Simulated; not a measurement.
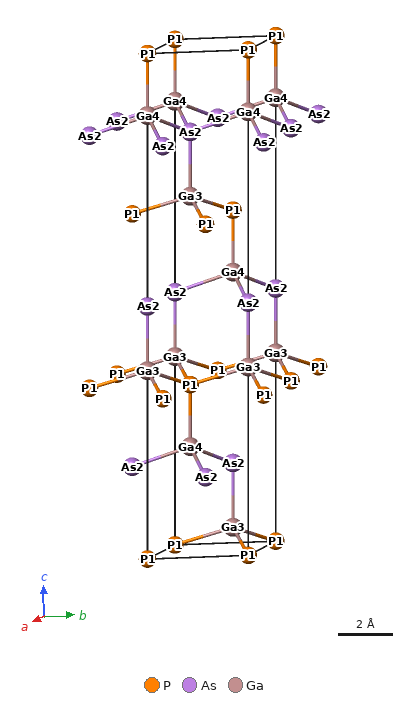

Fig. 1: The structure as given in the input (ball-and-stick view of the cell 3 times as large as that of the calculation, set on its symmetry axes, seen slightly off an axis; bonded neighbours outside the cell are drawn too; atoms are numbered from 1 in the order of the input).

Run report: Ga2AsP, single-point calculation

System: Ga2AsP (4 atoms in the cell).
Method: independent-particle optics of PBE with spin-orbit coupling bands, plane waves, PAW.

The structure was built on a prototype by a generator; it need not be a known phase. The run did not end well. The geometry comes from this level: r2SCAN. Figures and captions count atoms from 1; the log counts them from 0 in places.

The input:
```yaml
crystal:
  lattice:
    - [1.9649260703, 1.1344505956, 6.4199613415]
    - [-1.9649260703, 1.1344505956, 6.4199613415]
    - [0.0, -2.2689011913, 6.4199613415]
  atoms:
    - { symbol: P, position: [-5.05146e-05, -5.05146e-05, -5.05146e-05] }
    - { symbol: As, position: [0.5001237222, 0.5001237222, 0.5001237222] }
    - { symbol: Ga, position: [0.6273892173, 0.6273892173, 0.6273892173] }
    - { symbol: Ga, position: [0.1225375751, 0.1225375751, 0.1225375751] }
kpoints:
  mp_grid: { grid: [8, 8, 8] }
hamiltonian:
  xc: pbe
scf:
  occupations: { method: fermi_dirac, width: 0.02 }
magnetization:
  noncollinear: true
  spin_orbit: true
output:
  optics: { e_range: [0, 12], de: 0.05, sigma: 0.1 }
```

Machine: 4 threads of Arm Neoverse N1, 90 GiB of memory available, shared host.

Command:
```bash
dft run input.yaml --threads 4 --pin off --max-ram 3686MiB --backend cpu --events-out ev --progress --plain --runs-dir out
```

Output:
```
basis.fft_grid_basis auto: the FFT boxes are laid along the combinations [[1, 0, -1], [0, 1, -1], [0, 0, 1]] of the cell's own vectors, 3.930, 3.930 and 6.809 Å long. The dense box has 27×27×48 points. Along the cell's own vectors, as sized, it would have 48×48×48, 3.16 times as many. Of the 6 symmetry operations that the crystal satisfies within crystal.symmetry.tolerance (time reversal apart; of a slab, those that keep its plane) the dense box along the cell's own vectors carries 6, and the one as laid loses 4 of those. basis.fft_grid_basis: typed keeps the cell's own vectors: state it where this run's energies or levels are differenced outside the engine with another run's, or held beside a run that keeps those vectors.
Engine: dft, aarch64-unknown-linux-gnu
Pseudopotentials: kind: paw_fr
Pseudopotential: P, paw_fr, valence charge 5, recommended cutoff 420 eV (normal), P.paw#standard-fr
Pseudopotential: As, paw_fr, valence charge 15, recommended cutoff 420 eV (normal), As.paw#standard-fr
Pseudopotential: Ga, paw_fr, valence charge 13, recommended cutoff 420 eV (normal), Ga.paw#standard-fr
Functional definition: PBE
  parameter kappa = 0.804
  parameter beta = 0.06672455060314922
  exchange = pbe_x(kappa = kappa, mu = beta*pi^2/3)
  correlation = pbe_c(beta = beta)
non-collinear run that drives no moment, with spin-orbit: no starting moment large enough to seed its density (crystal.atoms[].spin), no starting occupations that ask for one, no magnetisation constraint and no magnetic field, so the semilocal B_xc is pinned to zero
Crystal: 4 atoms, lattice volume = 85.865 Å³
Basis set: ecut = 420 eV, 1701 PW (Γ), FFT grids on a1−a3, a2−a3, a3
Bands: 56, of which v1, the nominal top of the filled ones, is band 46 counted from 1 (45 counted from 0)
Symmetry: 6 space group operations + 6 with time reversal
Magnetic group: BNS 160.66 (UNI 1296), of the structure as read, at distance tolerance 4.4e-5 Å
k-points: 65 of 512 (time reversal used)
Projection manifold: j_resolved (fully-relativistic pseudo-atomic orbitals)
Non-local potential: P, projectors of the file, l = 0: 2, l = 1: 4, l = 2: 4
Non-local potential: As, projectors of the file, l = 0: 2, l = 1: 4, l = 2: 6, l = 3: 2
Non-local potential: Ga, projectors of the file, l = 0: 2, l = 1: 4, l = 2: 6, l = 3: 2
PAW form: soft (Blöchl's): semilocal exchange-correlation on the pseudo side does not see the compensation charge
PAW one-centre angular grid: P, 110 points (default); XC on 64 Gauss nodes
PAW one-centre angular grid: As, 590 points (default); XC on 64 Gauss nodes
PAW one-centre angular grid: Ga, 590 points (default); XC on 64 Gauss nodes
Initial density: superposition of atomic densities (chi_scale 0.1, normalization cell, long waves kept (reshape's long-wave potential 0.05 eV rms))
Initial wavefunctions: pseudopotential atomic-orbital guess
Functional: x = pbe(κ = 0.804, μ = 0.2195149727645171), c = pbe(β = 0.06672455060314922)
SCF iter   1: F=—  HF=-13179.884461 eV  |F-HF|=—  |Δ(HF+E_count)|=         —  Δρ=4.09e-2  dr2=1.18e0  dr2_m=0.00e0 (ungated)  ethr=3.10e-3  |M|=0.00e0 ∫|m|=0.00e0 μB  |m|>n=0.0e0 m-floor=0.0e0 τ_xc=0.0e0  β_m=0.30  ⟨swp⟩=7.4  Hψ=17485  notcnv=0
preconditioner: auto → Resta (q_TF=auto, 2.459 Å⁻¹)  ε∞=3.8  [insulator: Δε(μ)=0.709 eV  Ē_g=14.346 eV  σ=0.020 eV  W_gap=1.00  n_scr=22 (ndim 8)  ℏωp=24.0 eV  f_vac=0.000  D(μ)=0.00/eV (n_scr^D=0)  ε∞_Penn≈3.8]
spin=Noncollinear: Resta preconditioning applied to the charge; magnetization (m_x, m_y, m_z) channels mix plain (no charge-response kernel on spin).
SCF iter   2: F=—  HF=-13179.747715 eV  |F-HF|=—  |Δ(HF+E_count)|=   1.37e-1  Δρ=2.96e-2  dr2=6.09e-1  dr2_m=0.00e0 (ungated)  ethr=2.57e-3  |M|=0.00e0 ∫|m|=0.00e0 μB  |m|>n=0.0e0 m-floor=0.0e0 τ_xc=0.0e0  β_m=0.65  ⟨swp⟩=1.4  Hψ=4305  notcnv=0  defer=173
SCF iter   3: F=—  HF=-13179.637278 eV  |F-HF|=—  |Δ(HF+E_count)|=   1.10e-1  Δρ=4.35e-3  dr2=1.99e-2  dr2_m=0.00e0 (ungated)  ethr=1.32e-3  |M|=0.00e0 ∫|m|=0.00e0 μB  |m|>n=0.0e0 m-floor=0.0e0 τ_xc=0.0e0  β_m=0.72  ⟨swp⟩=2.2  Hψ=4492  notcnv=0  defer=280
SCF iter   4: F=—  HF=-13179.640579 eV  |F-HF|=—  |Δ(HF+E_count)|=   3.30e-3  Δρ=2.37e-3  dr2=3.71e-3  dr2_m=0.00e0 (ungated)  ethr=4.32e-5  |M|=0.00e0 ∫|m|=0.00e0 μB  |m|>n=0.0e0 m-floor=0.0e0 τ_xc=0.0e0  β_m=0.62  ⟨swp⟩=3.0  Hψ=6697  notcnv=0  defer=280
SCF iter   5: F=—  HF=-13179.639464 eV  |F-HF|=—  |Δ(HF+E_count)|=   1.11e-3  Δρ=9.70e-4  dr2=8.06e-4  dr2_m=0.00e0 (ungated)  ethr=8.07e-6  |M|=0.00e0 ∫|m|=0.00e0 μB  |m|>n=0.0e0 m-floor=0.0e0 τ_xc=0.0e0  β_m=0.81  ⟨swp⟩=2.0  Hψ=6070  notcnv=0  defer=280
SCF iter   6: F=—  HF=-13179.640584 eV  |F-HF|=—  |Δ(HF+E_count)|=   1.12e-3  Δρ=1.74e-4  dr2=2.38e-5  dr2_m=0.00e0 (ungated)  ethr=1.75e-6  |M|=0.00e0 ∫|m|=0.00e0 μB  |m|>n=0.0e0 m-floor=0.0e0 τ_xc=0.0e0  β_m=0.74  ⟨swp⟩=2.7  Hψ=6565  notcnv=0  defer=280
SCF iter   7: F=—  HF=-13179.640617 eV  |F-HF|=—  |Δ(HF+E_count)|=   3.28e-5  Δρ=7.28e-5  dr2=2.89e-6  dr2_m=0.00e0 (ungated)  ethr=5.17e-8  |M|=0.00e0 ∫|m|=0.00e0 μB  |m|>n=0.0e0 m-floor=0.0e0 τ_xc=0.0e0  β_m=0.76  ⟨swp⟩=2.5  Hψ=6476  notcnv=0  defer=280
SCF iter   8: F=—  HF=-13179.640632 eV  |F-HF|=—  |Δ(HF+E_count)|=   1.45e-5  Δρ=2.29e-5  dr2=3.24e-7  dr2_m=0.00e0 (ungated)  ethr=6.28e-9  |M|=0.00e0 ∫|m|=0.00e0 μB  |m|>n=0.0e0 m-floor=0.0e0 τ_xc=0.0e0  β_m=0.86  ⟨swp⟩=2.2  Hψ=6614  notcnv=0  defer=280
SCF iter   9: F=—  HF=-13179.640633 eV  |F-HF|=—  |Δ(HF+E_count)|=   1.39e-6  Δρ=6.63e-6  dr2=3.57e-8  dr2_m=0.00e0 (ungated)  ethr=7.04e-10  |M|=0.00e0 ∫|m|=0.00e0 μB  |m|>n=0.0e0 m-floor=0.0e0 τ_xc=0.0e0  β_m=0.86  ⟨swp⟩=2.4  Hψ=5540  notcnv=0  defer=280
SCF iter  10: F=—  HF=-13179.640633 eV  |F-HF|=—  |Δ(HF+E_count)|=   1.17e-7  Δρ=2.90e-6  dr2=6.66e-9  dr2_m=0.00e0 (ungated)  ethr=7.75e-11  |M|=0.00e0 ∫|m|=0.00e0 μB  |m|>n=0.0e0 m-floor=0.0e0 τ_xc=0.0e0  β_m=0.73  ⟨swp⟩=2.5  Hψ=5804  notcnv=0  defer=280
SCF iter  11: F=—  HF=-13179.640633 eV  |F-HF|=—  |Δ(HF+E_count)|=   1.03e-9  Δρ=1.08e-6  dr2=1.33e-9  dr2_m=0.00e0 (ungated)  ethr=1.45e-11  |M|=0.00e0 ∫|m|=0.00e0 μB  |m|>n=0.0e0 m-floor=0.0e0 τ_xc=0.0e0  β_m=0.84  ⟨swp⟩=2.0  Hψ=5706  notcnv=0  defer=280
SCF iter  12: F=—  HF=-13179.640633 eV  |F-HF|=—  |Δ(HF+E_count)|=   2.17e-9  Δρ=3.77e-7  dr2=2.20e-10  dr2_m=0.00e0 (ungated)  ethr=2.89e-12  |M|=0.00e0 ∫|m|=0.00e0 μB  |m|>n=0.0e0 m-floor=0.0e0 τ_xc=0.0e0  β_m=0.92  ⟨swp⟩=2.0  Hψ=5724  notcnv=0  defer=280
SCF iter  13: F=—  HF=-13179.640633 eV  |F-HF|=—  |Δ(HF+E_count)|=  3.60e-10  Δρ=1.56e-7  dr2=2.19e-11  dr2_m=0.00e0 (ungated)  ethr=1.00e-12  |M|=0.00e0 ∫|m|=0.00e0 μB  |m|>n=0.0e0 m-floor=0.0e0 τ_xc=0.0e0  β_m=0.77  ⟨swp⟩=2.0  Hψ=5479  notcnv=0  defer=280
SCF iter  14: F=-13179.640633 eV  HF=-13179.640633 eV  |F-HF|=1.09e-11  |Δ(HF+E_count)|=  1.46e-11  Δρ=5.89e-8  dr2=2.14e-12  dr2_m=0.00e0 (ungated)  ethr=1.00e-12  |M|=0.00e0 ∫|m|=0.00e0 μB  |m|>n=0.0e0 m-floor=0.0e0 τ_xc=0.0e0  ⟨swp⟩=10.5  Hψ=14234  notcnv=0
SCF 1 converged in 14 iterations: F = -13179.640633 eV  dr2 = 2.14e-12
  greatest PAW one-centre occupation: 0.999 electrons in one spin orbital (limit 2), on the As atom at site 1 (counted from 0), in its partial waves of l = 2
```

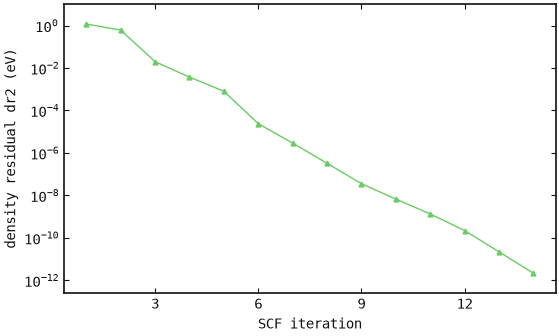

Fig. 2: Convergence of the self-consistent field: density residual dr2 against the SCF iteration. The run ended after 14 iterations.

```
Optics k sum: 0 of 65 k-points
```

What the run reported:

```tsv
quantity	value
outcome	stopped at the time limit
space group (tolerance 0.01 Å)	R3m (160)
wall time	4 min (CPU time 11 min)
peak memory	1.5 GiB
```

What went wrong:

The run was cut off by its time limit, so the output is incomplete.
